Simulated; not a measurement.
Molecular dynamics of SnH4ClF (part 1 of 5)

- system: SnH4ClF
- method: RKS PBE/def2-SVP

It belongs to a series of runs on one base structure; here: dynamics from the highest image of the converged band. Figures and captions count atoms from 1; the log counts them from 0 in places.

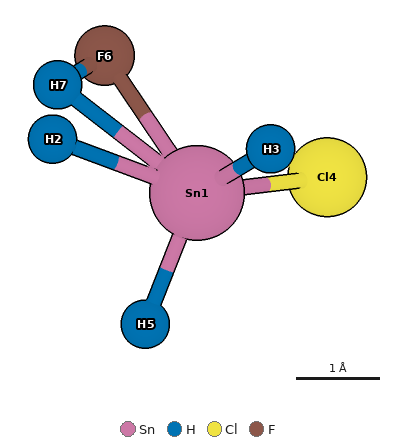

Fig. 1: The structure as given in the input (ball-and-stick view, seen at a tilt; atoms are numbered from 1 in the order of the input). Sticks mark near contacts.

### Results in brief

```tsv
quantity	value
outcome	finished
mean temperature over the second half	1604 K
trajectory	200 steps, 100 fs
ensemble	nve
temperature in the input	300.0 K
time step	0.5 fs
potential energy (last step)	−21122.2323 eV
mean-field energy (last step)	−21122.2323 eV
largest force (length of the vector) (last step)	1.114 eV/Å
hardware	1 thread of Arm Neoverse V2, 24 GiB of memory available, shared host
wall time	5.4 min
peak memory	0.15 GiB
```

### Notes

So short a trajectory is not equilibrated.

### The input
```yaml
crystal:
  periodic: [false, false, false]
  atoms:
    - { symbol: Sn, position_ang: [0.066013, 0.236028, -0.117518] }
    - { symbol: H, position_ang: [0.694143, -0.307852, 1.714487] }
    - { symbol: H, position_ang: [1.608193, -0.045339, -0.82182] }
    - { symbol: Cl, position_ang: [-0.838794, 1.992373, -1.45708] }
    - { symbol: H, position_ang: [-1.227005, -0.897322, -0.070445] }
    - { symbol: F, position_ang: [0.133459, 1.736981, 1.542578] }
    - { symbol: H, position_ang: [0.491793, 0.719331, 1.915997] }
basis:
  gaussian: { orbitals: def2-SVP }
hamiltonian:
  xc: pbe
md:
  timestep: 0.5
  n_steps: 200
  ensemble: nve
  temperature: 300.0
  initial_velocities: maxwell_boltzmann
  seed: 2425
```

Run as:
```bash
dft run input.yaml --threads 1 --pin off --max-ram 2048MiB --backend cpu --events-out ev --progress --plain --runs-dir out
```

### The program's output
```
Engine: dft, aarch64-unknown-linux-gnu
Functional definition: PBE
  parameter kappa = 0.804
  parameter beta = 0.06672455060314922
  exchange = pbe_x(kappa = kappa, mu = beta*pi^2/3)
  correlation = pbe_c(beta = beta)
866 factors; their error is unknown
mean field evaluation 1: about -21119.2107 eV, gradient 3.3e1 eV
mean field evaluation 2: about -21108.8599 eV, gradient 8.5e1 eV
mean field evaluation 4: about -21121.2387 eV, gradient 4.6e0 eV
mean field evaluation 8: about -21121.2687 eV, gradient 1.3e-1 eV
mean field evaluation 16: about -21121.2687 eV, gradient 1.1e-5 eV
mean field -21121.26872068 eV, -776.1923089748 hartree, gradient 1.1e-5 eV, S^2 0.000000; 0 other end points of the search recorded, 0 dependent functions left out
the calculation of the forces begins
reference -21121.26875843 eV, -776.1923103622 hartree; 26, 26 occupied and 52, 52 virtual orbitals, 866 factors
md step     0: t =     0.00 fs  T =   300.0 K  F+E_penalty+E_count = -21121.26872068 eV  E_kin = 0.193890 eV  conserved = -21121.07483068 eV  (25 SCF iters)
these checks for a lower state are left out or cut short: starts, cluster_reference, orbital_swaps, neighbouring_geometries, increment
866 factors; their error is unknown
mean field -21121.26648506 eV, -776.1922268173 hartree, gradient 6.7e-6 eV, S^2 0.000000; 0 other end points of the search recorded, 0 dependent functions left out
the calculation of the forces begins
reference -21121.26652278 eV, -776.1922282036 hartree; 26, 26 occupied and 52, 52 virtual orbitals, 866 factors
md step     1: t =     0.50 fs  T =   296.6 K  F+E_penalty+E_count = -21121.26648506 eV  E_kin = 0.191683 eV  conserved = -21121.07480201 eV  (29 SCF iters)
[... from here on the SCF iterations and repeated set-up lines of each step are left out, up to the last step ...]
md step     2: t =     1.00 fs  T =   286.8 K  F+E_penalty+E_count = -21121.26012551 eV  E_kin = 0.185372 eV  conserved = -21121.07475331 eV  (29 SCF iters)
md step     3: t =     1.50 fs  T =   271.8 K  F+E_penalty+E_count = -21121.25035782 eV  E_kin = 0.175666 eV  conserved = -21121.07469202 eV  (29 SCF iters)
md step     4: t =     2.00 fs  T =   253.0 K  F+E_penalty+E_count = -21121.23810924 eV  E_kin = 0.163484 eV  conserved = -21121.07462537 eV  (30 SCF iters)
md step     5: t =     2.50 fs  T =   231.9 K  F+E_penalty+E_count = -21121.22440455 eV  E_kin = 0.149845 eV  conserved = -21121.07455973 eV  (30 SCF iters)
md step     6: t =     3.00 fs  T =   210.1 K  F+E_penalty+E_count = -21121.21026590 eV  E_kin = 0.135765 eV  conserved = -21121.07450041 eV  (30 SCF iters)
md step     7: t =     3.50 fs  T =   189.0 K  F+E_penalty+E_count = -21121.19663087 eV  E_kin = 0.122180 eV  conserved = -21121.07445061 eV  (30 SCF iters)
md step     8: t =     4.00 fs  T =   170.0 K  F+E_penalty+E_count = -21121.18429279 eV  E_kin = 0.109881 eV  conserved = -21121.07441216 eV  (30 SCF iters)
md step     9: t =     4.50 fs  T =   153.9 K  F+E_penalty+E_count = -21121.17386108 eV  E_kin = 0.099474 eV  conserved = -21121.07438713 eV  (30 SCF iters)
md step    10: t =     5.00 fs  T =   141.4 K  F+E_penalty+E_count = -21121.16573468 eV  E_kin = 0.091359 eV  conserved = -21121.07437609 eV  (30 SCF iters)
md step    11: t =     5.50 fs  T =   132.6 K  F+E_penalty+E_count = -21121.16009186 eV  E_kin = 0.085713 eV  conserved = -21121.07437875 eV  (30 SCF iters)
md step    12: t =     6.00 fs  T =   127.6 K  F+E_penalty+E_count = -21121.15689133 eV  E_kin = 0.082497 eV  conserved = -21121.07439447 eV  (30 SCF iters)
md step    13: t =     6.50 fs  T =   126.0 K  F+E_penalty+E_count = -21121.15588322 eV  E_kin = 0.081461 eV  conserved = -21121.07442222 eV  (30 SCF iters)
md step    14: t =     7.00 fs  T =   127.1 K  F+E_penalty+E_count = -21121.15662958 eV  E_kin = 0.082170 eV  conserved = -21121.07445985 eV  (30 SCF iters)
md step    15: t =     7.50 fs  T =   130.0 K  F+E_penalty+E_count = -21121.15853799 eV  E_kin = 0.084033 eV  conserved = -21121.07450485 eV  (30 SCF iters)
md step    16: t =     8.00 fs  T =   133.6 K  F+E_penalty+E_count = -21121.16090727 eV  E_kin = 0.086354 eV  conserved = -21121.07455353 eV  (26 SCF iters)
md step    17: t =     8.50 fs  T =   136.8 K  F+E_penalty+E_count = -21121.16298964 eV  E_kin = 0.088389 eV  conserved = -21121.07460092 eV  (30 SCF iters)
md step    18: t =     9.00 fs  T =   138.4 K  F+E_penalty+E_count = -21121.16407051 eV  E_kin = 0.089429 eV  conserved = -21121.07464130 eV  (30 SCF iters)
md step    19: t =     9.50 fs  T =   137.5 K  F+E_penalty+E_count = -21121.16356172 eV  E_kin = 0.088894 eV  conserved = -21121.07466771 eV  (30 SCF iters)
md step    20: t =    10.00 fs  T =   133.7 K  F+E_penalty+E_count = -21121.16110435 eV  E_kin = 0.086430 eV  conserved = -21121.07467404 eV  (30 SCF iters)
md step    21: t =    10.50 fs  T =   126.9 K  F+E_penalty+E_count = -21121.15666271 eV  E_kin = 0.082007 eV  conserved = -21121.07465580 eV  (30 SCF iters)
md step    22: t =    11.00 fs  T =   117.6 K  F+E_penalty+E_count = -21121.15059000 eV  E_kin = 0.075978 eV  conserved = -21121.07461167 eV  (30 SCF iters)
md step    23: t =    11.50 fs  T =   106.9 K  F+E_penalty+E_count = -21121.14364041 eV  E_kin = 0.069095 eV  conserved = -21121.07454535 eV  (30 SCF iters)
md step    24: t =    12.00 fs  T =    96.6 K  F+E_penalty+E_count = -21121.13690499 eV  E_kin = 0.062439 eV  conserved = -21121.07446629 eV  (30 SCF iters)
md step    25: t =    12.50 fs  T =    88.6 K  F+E_penalty+E_count = -21121.13166189 eV  E_kin = 0.057274 eV  conserved = -21121.07438799 eV  (29 SCF iters)
md step    26: t =    13.00 fs  T =    84.8 K  F+E_penalty+E_count = -21121.12915855 eV  E_kin = 0.054832 eV  conserved = -21121.07432672 eV  (29 SCF iters)
md step    27: t =    13.50 fs  T =    86.7 K  F+E_penalty+E_count = -21121.13036303 eV  E_kin = 0.056066 eV  conserved = -21121.07429659 eV  (29 SCF iters)
md step    28: t =    14.00 fs  T =    95.1 K  F+E_penalty+E_count = -21121.13574827 eV  E_kin = 0.061443 eV  conserved = -21121.07430575 eV  (29 SCF iters)
md step    29: t =    14.50 fs  T =   109.6 K  F+E_penalty+E_count = -21121.14516934 eV  E_kin = 0.070816 eV  conserved = -21121.07435348 eV  (29 SCF iters)
md step    30: t =    15.00 fs  T =   129.1 K  F+E_penalty+E_count = -21121.15787367 eV  E_kin = 0.083443 eV  conserved = -21121.07443065 eV  (29 SCF iters)
md step    31: t =    15.50 fs  T =   151.8 K  F+E_penalty+E_count = -21121.17264257 eV  E_kin = 0.098121 eV  conserved = -21121.07452193 eV  (29 SCF iters)
md step    32: t =    16.00 fs  T =   175.5 K  F+E_penalty+E_count = -21121.18802622 eV  E_kin = 0.113416 eV  conserved = -21121.07461015 eV  (29 SCF iters)
md step    33: t =    16.50 fs  T =   197.9 K  F+E_penalty+E_count = -21121.20260892 eV  E_kin = 0.127928 eV  conserved = -21121.07468068 eV  (29 SCF iters)
md step    34: t =    17.00 fs  T =   217.4 K  F+E_penalty+E_count = -21121.21524084 eV  E_kin = 0.140517 eV  conserved = -21121.07472342 eV  (26 SCF iters)
md step    35: t =    17.50 fs  T =   232.8 K  F+E_penalty+E_count = -21121.22519630 eV  E_kin = 0.150461 eV  conserved = -21121.07473511 eV  (29 SCF iters)
md step    36: t =    18.00 fs  T =   243.7 K  F+E_penalty+E_count = -21121.23223734 eV  E_kin = 0.157520 eV  conserved = -21121.07471693 eV  (29 SCF iters)
md step    37: t =    18.50 fs  T =   250.5 K  F+E_penalty+E_count = -21121.23659736 eV  E_kin = 0.161923 eV  conserved = -21121.07467431 eV  (29 SCF iters)
md step    38: t =    19.00 fs  T =   254.2 K  F+E_penalty+E_count = -21121.23890234 eV  E_kin = 0.164288 eV  conserved = -21121.07461462 eV  (29 SCF iters)
md step    39: t =    19.50 fs  T =   256.1 K  F+E_penalty+E_count = -21121.24005879 eV  E_kin = 0.165513 eV  conserved = -21121.07454581 eV  (29 SCF iters)
md step    40: t =    20.00 fs  T =   257.9 K  F+E_penalty+E_count = -21121.24113074 eV  E_kin = 0.166656 eV  conserved = -21121.07447522 eV  (29 SCF iters)
md step    41: t =    20.50 fs  T =   261.2 K  F+E_penalty+E_count = -21121.24322320 eV  E_kin = 0.168814 eV  conserved = -21121.07440942 eV  (29 SCF iters)
md step    42: t =    21.00 fs  T =   267.7 K  F+E_penalty+E_count = -21121.24738003 eV  E_kin = 0.173026 eV  conserved = -21121.07435380 eV  (29 SCF iters)
md step    43: t =    21.50 fs  T =   278.8 K  F+E_penalty+E_count = -21121.25449985 eV  E_kin = 0.180188 eV  conserved = -21121.07431210 eV  (29 SCF iters)
md step    44: t =    22.00 fs  T =   295.5 K  F+E_penalty+E_count = -21121.26527138 eV  E_kin = 0.190984 eV  conserved = -21121.07428778 eV  (28 SCF iters)
md step    45: t =    22.50 fs  T =   318.5 K  F+E_penalty+E_count = -21121.28012355 eV  E_kin = 0.205840 eV  conserved = -21121.07428349 eV  (27 SCF iters)
md step    46: t =    23.00 fs  T =   348.0 K  F+E_penalty+E_count = -21121.29919226 eV  E_kin = 0.224893 eV  conserved = -21121.07429936 eV  (27 SCF iters)
md step    47: t =    23.50 fs  T =   383.7 K  F+E_penalty+E_count = -21121.32231375 eV  E_kin = 0.247980 eV  conserved = -21121.07433395 eV  (27 SCF iters)
md step    48: t =    24.00 fs  T =   425.0 K  F+E_penalty+E_count = -21121.34905151 eV  E_kin = 0.274668 eV  conserved = -21121.07438381 eV  (27 SCF iters)
md step    49: t =    24.50 fs  T =   470.9 K  F+E_penalty+E_count = -21121.37876759 eV  E_kin = 0.304327 eV  conserved = -21121.07444022 eV  (26 SCF iters)
md step    50: t =    25.00 fs  T =   520.3 K  F+E_penalty+E_count = -21121.41074978 eV  E_kin = 0.336257 eV  conserved = -21121.07449248 eV  (26 SCF iters)
md step    51: t =    25.50 fs  T =   572.2 K  F+E_penalty+E_count = -21121.44436467 eV  E_kin = 0.369833 eV  conserved = -21121.07453208 eV  (26 SCF iters)
md step    52: t =    26.00 fs  T =   626.1 K  F+E_penalty+E_count = -21121.47917511 eV  E_kin = 0.404618 eV  conserved = -21121.07455717 eV  (26 SCF iters)
md step    53: t =    26.50 fs  T =   681.4 K  F+E_penalty+E_count = -21121.51494206 eV  E_kin = 0.440364 eV  conserved = -21121.07457767 eV  (26 SCF iters)
md step    54: t =    27.00 fs  T =   737.8 K  F+E_penalty+E_count = -21121.55146017 eV  E_kin = 0.476850 eV  conserved = -21121.07461043 eV  (26 SCF iters)
md step    55: t =    27.50 fs  T =   794.7 K  F+E_penalty+E_count = -21121.58829930 eV  E_kin = 0.513632 eV  conserved = -21121.07466721 eV  (26 SCF iters)
md step    56: t =    28.00 fs  T =   850.8 K  F+E_penalty+E_count = -21121.62463949 eV  E_kin = 0.549899 eV  conserved = -21121.07474097 eV  (26 SCF iters)
md step    57: t =    28.50 fs  T =   904.5 K  F+E_penalty+E_count = -21121.65939175 eV  E_kin = 0.584587 eV  conserved = -21121.07480440 eV  (26 SCF iters)
md step    58: t =    29.00 fs  T =   954.3 K  F+E_penalty+E_count = -21121.69162025 eV  E_kin = 0.616796 eV  conserved = -21121.07482387 eV  (26 SCF iters)
md step    59: t =    29.50 fs  T =  1000.0 K  F+E_penalty+E_count = -21121.72105395 eV  E_kin = 0.646274 eV  conserved = -21121.07478031 eV  (26 SCF iters)
md step    60: t =    30.00 fs  T =  1042.4 K  F+E_penalty+E_count = -21121.74838246 eV  E_kin = 0.673702 eV  conserved = -21121.07468052 eV  (27 SCF iters)
md step    61: t =    30.50 fs  T =  1084.0 K  F+E_penalty+E_count = -21121.77515112 eV  E_kin = 0.700594 eV  conserved = -21121.07455678 eV  (27 SCF iters)
md step    62: t =    31.00 fs  T =  1127.7 K  F+E_penalty+E_count = -21121.80327168 eV  E_kin = 0.728819 eV  conserved = -21121.07445288 eV  (27 SCF iters)
md step    63: t =    31.50 fs  T =  1175.8 K  F+E_penalty+E_count = -21121.83434181 eV  E_kin = 0.759932 eV  conserved = -21121.07440969 eV  (26 SCF iters)
md step    64: t =    32.00 fs  T =  1229.4 K  F+E_penalty+E_count = -21121.86901565 eV  E_kin = 0.794565 eV  conserved = -21121.07445042 eV  (26 SCF iters)
md step    65: t =    32.50 fs  T =  1287.5 K  F+E_penalty+E_count = -21121.90665018 eV  E_kin = 0.832079 eV  conserved = -21121.07457109 eV  (26 SCF iters)
md step    66: t =    33.00 fs  T =  1347.1 K  F+E_penalty+E_count = -21121.94537667 eV  E_kin = 0.870639 eV  conserved = -21121.07473725 eV  (26 SCF iters)
md step    67: t =    33.50 fs  T =  1404.5 K  F+E_penalty+E_count = -21121.98264182 eV  E_kin = 0.907750 eV  conserved = -21121.07489142 eV  (27 SCF iters)
md step    68: t =    34.00 fs  T =  1456.2 K  F+E_penalty+E_count = -21122.01609802 eV  E_kin = 0.941125 eV  conserved = -21121.07497345 eV  (26 SCF iters)
md step    69: t =    34.50 fs  T =  1500.2 K  F+E_penalty+E_count = -21122.04450461 eV  E_kin = 0.969550 eV  conserved = -21121.07495470 eV  (26 SCF iters)
md step    70: t =    35.00 fs  T =  1536.8 K  F+E_penalty+E_count = -21122.06812988 eV  E_kin = 0.993265 eV  conserved = -21121.07486506 eV  (26 SCF iters)
md step    71: t =    35.50 fs  T =  1568.2 K  F+E_penalty+E_count = -21122.08827924 eV  E_kin = 1.013499 eV  conserved = -21121.07477988 eV  (26 SCF iters)
md step    72: t =    36.00 fs  T =  1595.8 K  F+E_penalty+E_count = -21122.10615957 eV  E_kin = 1.031394 eV  conserved = -21121.07476580 eV  (26 SCF iters)
md step    73: t =    36.50 fs  T =  1620.1 K  F+E_penalty+E_count = -21122.12191397 eV  E_kin = 1.047092 eV  conserved = -21121.07482201 eV  (26 SCF iters)
md step    74: t =    37.00 fs  T =  1639.7 K  F+E_penalty+E_count = -21122.13464177 eV  E_kin = 1.059758 eV  conserved = -21121.07488358 eV  (26 SCF iters)
md step    75: t =    37.50 fs  T =  1653.2 K  F+E_penalty+E_count = -21122.14335435 eV  E_kin = 1.068472 eV  conserved = -21121.07488278 eV  (26 SCF iters)
md step    76: t =    38.00 fs  T =  1660.6 K  F+E_penalty+E_count = -21122.14801260 eV  E_kin = 1.073214 eV  conserved = -21121.07479810 eV  (26 SCF iters)
md step    77: t =    38.50 fs  T =  1663.6 K  F+E_penalty+E_count = -21122.14987418 eV  E_kin = 1.075213 eV  conserved = -21121.07466153 eV  (26 SCF iters)
md step    78: t =    39.00 fs  T =  1665.6 K  F+E_penalty+E_count = -21122.15102168 eV  E_kin = 1.076491 eV  conserved = -21121.07453117 eV  (26 SCF iters)
md step    79: t =    39.50 fs  T =  1669.5 K  F+E_penalty+E_count = -21122.15347059 eV  E_kin = 1.079012 eV  conserved = -21121.07445844 eV  (26 SCF iters)
md step    80: t =    40.00 fs  T =  1677.1 K  F+E_penalty+E_count = -21122.15835144 eV  E_kin = 1.083882 eV  conserved = -21121.07446960 eV  (26 SCF iters)
md step    81: t =    40.50 fs  T =  1688.0 K  F+E_penalty+E_count = -21122.16548993 eV  E_kin = 1.090932 eV  conserved = -21121.07455746 eV  (26 SCF iters)
md step    82: t =    41.00 fs  T =  1700.2 K  F+E_penalty+E_count = -21122.17352522 eV  E_kin = 1.098843 eV  conserved = -21121.07468226 eV  (26 SCF iters)
md step    83: t =    41.50 fs  T =  1710.9 K  F+E_penalty+E_count = -21122.18054573 eV  E_kin = 1.105762 eV  conserved = -21121.07478351 eV  (26 SCF iters)
md step    84: t =    42.00 fs  T =  1717.8 K  F+E_penalty+E_count = -21122.18503270 eV  E_kin = 1.110224 eV  conserved = -21121.07480838 eV  (26 SCF iters)
md step    85: t =    42.50 fs  T =  1720.4 K  F+E_penalty+E_count = -21122.18665670 eV  E_kin = 1.111908 eV  conserved = -21121.07474876 eV  (26 SCF iters)
md step    86: t =    43.00 fs  T =  1720.1 K  F+E_penalty+E_count = -21122.18635622 eV  E_kin = 1.111693 eV  conserved = -21121.07466337 eV  (26 SCF iters)
md step    87: t =    43.50 fs  T =  1718.7 K  F+E_penalty+E_count = -21122.18543470 eV  E_kin = 1.110792 eV  conserved = -21121.07464254 eV  (27 SCF iters)
md step    88: t =    44.00 fs  T =  1716.7 K  F+E_penalty+E_count = -21122.18421381 eV  E_kin = 1.109481 eV  conserved = -21121.07473270 eV  (27 SCF iters)
md step    89: t =    44.50 fs  T =  1712.0 K  F+E_penalty+E_count = -21122.18135248 eV  E_kin = 1.106462 eV  conserved = -21121.07489031 eV  (28 SCF iters)
md step    90: t =    45.00 fs  T =  1701.2 K  F+E_penalty+E_count = -21122.17449499 eV  E_kin = 1.099478 eV  conserved = -21121.07501739 eV  (26 SCF iters)
md step    91: t =    45.50 fs  T =  1681.4 K  F+E_penalty+E_count = -21122.16174330 eV  E_kin = 1.086706 eV  conserved = -21121.07503721 eV  (26 SCF iters)
md step    92: t =    46.00 fs  T =  1652.3 K  F+E_penalty+E_count = -21122.14282847 eV  E_kin = 1.067888 eV  conserved = -21121.07494085 eV  (27 SCF iters)
md step    93: t =    46.50 fs  T =  1616.1 K  F+E_penalty+E_count = -21122.11928471 eV  E_kin = 1.044510 eV  conserved = -21121.07477424 eV  (26 SCF iters)
md step    94: t =    47.00 fs  T =  1576.9 K  F+E_penalty+E_count = -21122.09375805 eV  E_kin = 1.019155 eV  conserved = -21121.07460256 eV  (26 SCF iters)
md step    95: t =    47.50 fs  T =  1538.8 K  F+E_penalty+E_count = -21122.06898665 eV  E_kin = 0.994507 eV  conserved = -21121.07447955 eV  (27 SCF iters)
md step    96: t =    48.00 fs  T =  1504.7 K  F+E_penalty+E_count = -21122.04694409 eV  E_kin = 0.972513 eV  conserved = -21121.07443142 eV  (27 SCF iters)
md step    97: t =    48.50 fs  T =  1476.1 K  F+E_penalty+E_count = -21122.02842371 eV  E_kin = 0.953973 eV  conserved = -21121.07445096 eV  (27 SCF iters)
md step    98: t =    49.00 fs  T =  1452.4 K  F+E_penalty+E_count = -21122.01316666 eV  E_kin = 0.938667 eV  conserved = -21121.07449958 eV  (28 SCF iters)
md step    99: t =    49.50 fs  T =  1432.7 K  F+E_penalty+E_count = -21122.00047986 eV  E_kin = 0.925956 eV  conserved = -21121.07452340 eV  (27 SCF iters)
md step   100: t =    50.00 fs  T =  1416.6 K  F+E_penalty+E_count = -21121.99006393 eV  E_kin = 0.915577 eV  conserved = -21121.07448707 eV  (27 SCF iters)
md step   101: t =    50.50 fs  T =  1405.1 K  F+E_penalty+E_count = -21121.98252510 eV  E_kin = 0.908117 eV  conserved = -21121.07440833 eV  (26 SCF iters)
md step   102: t =    51.00 fs  T =  1399.8 K  F+E_penalty+E_count = -21121.97906617 eV  E_kin = 0.904707 eV  conserved = -21121.07435950 eV  (27 SCF iters)
md step   103: t =    51.50 fs  T =  1401.8 K  F+E_penalty+E_count = -21121.98039242 eV  E_kin = 0.905982 eV  conserved = -21121.07441019 eV  (27 SCF iters)
md step   104: t =    52.00 fs  T =  1409.7 K  F+E_penalty+E_count = -21121.98568044 eV  E_kin = 0.911121 eV  conserved = -21121.07455919 eV  (27 SCF iters)
md step   105: t =    52.50 fs  T =  1420.2 K  F+E_penalty+E_count = -21121.99261187 eV  E_kin = 0.917887 eV  conserved = -21121.07472537 eV  (27 SCF iters)
md step   106: t =    53.00 fs  T =  1429.3 K  F+E_penalty+E_count = -21121.99858792 eV  E_kin = 0.923775 eV  conserved = -21121.07481288 eV  (27 SCF iters)
md step   107: t =    53.50 fs  T =  1434.9 K  F+E_penalty+E_count = -21122.00217775 eV  E_kin = 0.927396 eV  conserved = -21121.07478172 eV  (27 SCF iters)
md step   108: t =    54.00 fs  T =  1437.6 K  F+E_penalty+E_count = -21122.00376671 eV  E_kin = 0.929106 eV  conserved = -21121.07466079 eV  (27 SCF iters)
md step   109: t =    54.50 fs  T =  1439.9 K  F+E_penalty+E_count = -21122.00515344 eV  E_kin = 0.930637 eV  conserved = -21121.07451636 eV  (27 SCF iters)
md step   110: t =    55.00 fs  T =  1445.3 K  F+E_penalty+E_count = -21122.00853948 eV  E_kin = 0.934127 eV  conserved = -21121.07441279 eV  (27 SCF iters)
```
